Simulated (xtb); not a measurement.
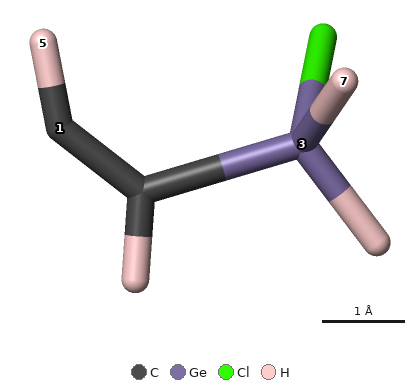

The input geometry (stick view, seen at a tilt; atoms are numbered from 1 in the order of the input). Sticks mark near contacts. Bond lengths as drawn: Cl–Ge 2.11 Å, C–C 1.28 Å, C–Ge 2.05 Å, C–H 1.07 to 1.08 Å and Ge–H 1.53 Å.

# C2H4ClGe: energy and gradient calculation

The run: energy and gradient calculation of C2H4ClGe, multiplicity 2, SMILES [CH]=[CH][GeH2][Cl]. Method and program: GFN2-xTB (xtb 6.7.1).

The geometry was optimised with GFN2-xTB.

Input file (struc.xyz)
```
8

C     -0.36802     1.88358    -0.15267
C     -0.18095     0.87229     0.60240
Ge     0.33024    -1.01072    -0.02573
Cl    -1.14039    -1.76461    -1.33289
H     -0.34330     2.13007    -1.18952
H     -0.28171     0.89170     1.67864
H      1.64598    -1.08659    -0.79648
H      0.43026    -1.97282     1.16055
```

Hardware: 1 thread of Arm Neoverse V2, 24 GiB of memory available, shared host.

Run as:
```bash
xtb struc.xyz -c 0 --uhf 1 --json --gfn 2 --grad | tee struc.out
```

Log
```
* xtb version 6.7.1
   ID    Z sym.   atoms
    1    6 C      1, 2
    2   32 Ge     3
    3   17 Cl     4
    4    1 H      5-8

           -------------------------------------------------
          |                Calculation Setup                |
           -------------------------------------------------

          program call               : xtb struc.xyz -c 0 --uhf 1 --json --gfn 2 --grad
          coordinate file            : struc.xyz
          omp threads                :                     1

           -------------------------------------------------
          |                 G F N 2 - x T B                 |
           -------------------------------------------------

      * Hamiltonian:
        H0-scaling (s, p, d)           1.850000    2.230000    2.230000
        zeta-weighting                 0.500000
      * Dispersion:
        s8                             2.700000
        a1                             0.520000
        a2                             5.000000
        s9                             5.000000
      * Repulsion:
        kExp                           1.500000    1.000000
        rExp                           1.000000
      * Coulomb:
        alpha                          2.000000
        third order                    shell-resolved
        anisotropic                    true
        a3                             3.000000
        a5                             4.000000
        cn-shift                       1.200000
        cn-exp                         4.000000
        max-rad                        5.000000

          ...................................................
          :                      SETUP                      :
          :.................................................:
          :  # basis functions                  32          :
          :  # atomic orbitals                  30          :
          :  # shells                           14          :
          :  # electrons                        23          :
          :  max. iterations                   250          :
          :  Hamiltonian                  GFN2-xTB          :
          :  restarted?                      false          :
          :  GBSA solvation                  false          :
          :  PC potential                    false          :
          :  electronic temp.          300.0000000     K    :
          :  accuracy                    1.0000000          :
          :  -> integral cutoff          0.2500000E+02      :
          :  -> integral neglect         0.1000000E-07      :
          :  -> SCF convergence          0.1000000E-05 Eh   :
          :  -> wf. convergence          0.1000000E-03 e    :
          :  Broyden damping             0.4000000          :
          :  net charge                          0          :
          :  unpaired electrons                  1          :
          ...................................................

 iter      E             dE          RMSdq      gap      omega  full diag
   1    -12.6826170 -0.126826E+02  0.650E+00    2.47       0.0  T
   2    -12.6303989  0.522181E-01  0.799E+00    2.73       1.0  T
   3    -12.8278072 -0.197408E+00  0.340E+00    2.78       1.0  T
   4    -12.7992275  0.285797E-01  0.210E+00    2.97       1.0  T
   5    -12.8295039 -0.302764E-01  0.537E-01    2.75       1.0  T
   6    -12.8308815 -0.137761E-02  0.363E-01    2.79       1.0  T
   7    -12.8308771  0.439923E-05  0.156E-01    2.79       1.0  T
   8    -12.8309411 -0.639860E-04  0.294E-02    2.79       1.2  T
   9    -12.8309419 -0.816225E-06  0.164E-02    2.79       2.2  T
  10    -12.8309421 -0.206567E-06  0.108E-02    2.79       3.3  T
  11    -12.8309423 -0.239978E-06  0.428E-03    2.79       8.3  T
  12    -12.8309424 -0.680557E-07  0.126E-03    2.79      28.1  T
  13    -12.8309424 -0.181705E-08  0.557E-04    2.79      63.5  T
  14    -12.8309424 -0.384437E-09  0.331E-04    2.79     107.0  T

   *** convergence criteria satisfied after 14 iterations ***

         #    Occupation            Energy/Eh            Energy/eV
      -------------------------------------------------------------
         1        2.0000           -1.0533874             -28.6641
       ...           ...                  ...                  ...
         6        2.0000           -0.4696988             -12.7812
         7        2.0000           -0.4659497             -12.6791
         8        2.0000           -0.4614686             -12.5572
         9        2.0000           -0.4359876             -11.8638
        10        2.0000           -0.4311554             -11.7323
        11        2.0000           -0.4269573             -11.6181
        12        1.0000           -0.3254076              -8.8548 (HOMO)
        13                         -0.2228864              -6.0650 (LUMO)
        14                         -0.1429446              -3.8897
        15                         -0.1185777              -3.2267
        16                         -0.0938649              -2.5542
        17                         -0.0776088              -2.1118
       ...                                ...                  ...
        30                          1.0873057              29.5871
      -------------------------------------------------------------
                  HL-Gap            0.1025212 Eh            2.7897 eV
             Fermi-level           -0.3251647 Eh           -8.8482 eV

 SCC (total)                   0 d,  0 h,  0 min,  0.004 sec
 SCC setup                      ...        0 min,  0.000 sec (  1.873%)
 Dispersion                     ...        0 min,  0.000 sec (  0.794%)
 classical contributions        ...        0 min,  0.000 sec (  0.137%)
 integral evaluation            ...        0 min,  0.001 sec ( 13.108%)
 iterations                     ...        0 min,  0.002 sec ( 60.569%)
 molecular gradient             ...        0 min,  0.001 sec ( 21.320%)
 printout                       ...        0 min,  0.000 sec (  1.948%)

         :::::::::::::::::::::::::::::::::::::::::::::::::::::
         ::                     SUMMARY                     ::
         :::::::::::::::::::::::::::::::::::::::::::::::::::::
         :: total energy             -12.706753200362 Eh    ::
         :: gradient norm              0.000286780281 Eh/a0 ::
         :: HOMO-LUMO gap              2.789744057824 eV    ::
         ::.................................................::
         :: SCC energy               -12.830937803280 Eh    ::
         :: -> isotropic ES           -0.001697612868 Eh    ::
         :: -> anisotropic ES          0.000394925139 Eh    ::
         :: -> anisotropic XC          0.007393674330 Eh    ::
         :: -> dispersion             -0.004898354682 Eh    ::
         :: repulsion energy           0.124184602918 Eh    ::
         :: add. restraining           0.000000000000 Eh    ::
         :: total charge               0.000000000000 e     ::
         :::::::::::::::::::::::::::::::::::::::::::::::::::::

           -------------------------------------------------
          |                Property Printout                |
           -------------------------------------------------

    * Orbital Energies and Occupations

         #    Occupation            Energy/Eh            Energy/eV
      -------------------------------------------------------------
         1        2.0000           -1.0533874             -28.6641
         2        2.0000           -0.6452309             -17.5576
         3        2.0000           -0.6127509             -16.6738
         4        2.0000           -0.5456810             -14.8487
         5        2.0000           -0.4809378             -13.0870
         6        2.0000           -0.4696988             -12.7812
         7        2.0000           -0.4659497             -12.6791
         8        2.0000           -0.4614686             -12.5572
         9        2.0000           -0.4359876             -11.8638
        10        2.0000           -0.4311554             -11.7323
        11        2.0000           -0.4269573             -11.6181
        12        1.0000           -0.3254076              -8.8548 (HOMO)
        13                         -0.2228864              -6.0650 (LUMO)
        14                         -0.1429446              -3.8897
        15                         -0.1185777              -3.2267
        16                         -0.0938649              -2.5542
        17                         -0.0776088              -2.1118
        18                          0.0168779               0.4593
        19                          0.0189202               0.5148
        20                          0.0203707               0.5543
        21                          0.0228511               0.6218
        22                          0.0520471               1.4163
        23                          0.0687040               1.8695
       ...                                ...                  ...
        30                          1.0873057              29.5871
      -------------------------------------------------------------
                  HL-Gap            0.1025212 Eh            2.7897 eV
             Fermi-level           -0.3251647 Eh           -8.8482 eV

     #   Z          covCN         q      C6AA      α(0)
     1   6          1.918    -0.099    33.830     9.393
     2   6          2.773    -0.065    29.602     8.911
     3  32          3.555     0.198   168.936    23.397
     4  17          0.817    -0.156   103.952    15.597
     5   1          0.927     0.069     2.098     2.265
     6   1          0.926     0.076     2.017     2.221
     7   1          0.931    -0.011     3.256     2.822
     8   1          0.930    -0.012     3.274     2.829

 Mol. C6AA /au·bohr⁶  :       1667.876653
 Mol. C8AA /au·bohr⁸  :      74506.068528
 Mol. α(0) /au        :         67.435228

Wiberg/Mayer (AO) data.
largest (>0.10) Wiberg bond orders for each atom

 ---------------------------------------------------------------------------
     #   Z sym  total        # sym  WBO       # sym  WBO       # sym  WBO
 ---------------------------------------------------------------------------
     1   6      3.446 --     2      2.205     5      0.963     3      0.161
     2   6      3.974 --     1      2.205     6      0.917     3      0.708
     3  32      3.712 --     4      1.194     8      0.807     7      0.807
                             2      0.708     1      0.161
     4  17      1.363 --     3      1.194
     5   1      0.995 --     1      0.963
     6   1      0.993 --     2      0.917
     7   1      0.999 --     3      0.807
     8   1      0.998 --     3      0.807
 ---------------------------------------------------------------------------

Topologies differ in total number of bonds
Writing topology from bond orders to xtbtopo.mol

molecular dipole:
                 x           y           z       tot (Debye)
 q only:        0.422       0.157       0.416
   full:        0.399       0.058       0.308       1.289
molecular quadrupole (traceless):
                xx          xy          yy          xz          yz          zz
 q only:       -0.080      -1.830      -0.916      -1.271      -2.201       0.996
  q+dip:       -1.282      -1.777      -1.782      -1.410      -3.817       3.064
   full:       -0.488      -1.485      -1.875      -1.576      -2.967       2.363

           -------------------------------------------------
          | TOTAL ENERGY              -12.706753200362 Eh   |
          | GRADIENT NORM               0.000286780281 Eh/α |
          | HOMO-LUMO GAP               2.789744057824 eV   |
           -------------------------------------------------

------------------------------------------------------------------------
------------------------------------------------------------------------
 total:
 *  cpu-time:     0 d,  0 h,  0 min,  0.010 sec
 * ratio c/w:     1.000 speedup
 SCF:
 *  cpu-time:     0 d,  0 h,  0 min,  0.004 sec
 * ratio c/w:     1.000 speedup
```

Standard error
```
normal termination of xtb
```

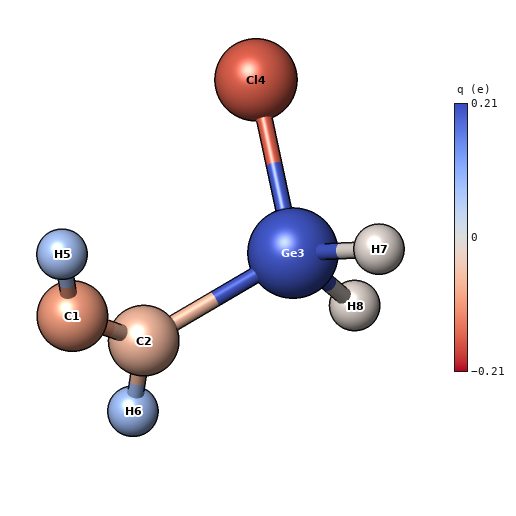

Mulliken charges, as the colour of each atom (ball-and-stick view, seen at a tilt; atoms are numbered from 1 in the order of the input). By element: C −0.10 to −0.07, Ge +0.20, Cl −0.16 and H −0.01 to +0.08 e.

Results in brief

```tsv
quantity	value
outcome	converged
electrons treated	23
total energy	−12.706753 hartree
dispersion energy	−0.004898 hartree
basis functions	32
largest force	0.009 eV/Å
dipole moment	1.29 D
peak memory	0.078 GiB
```
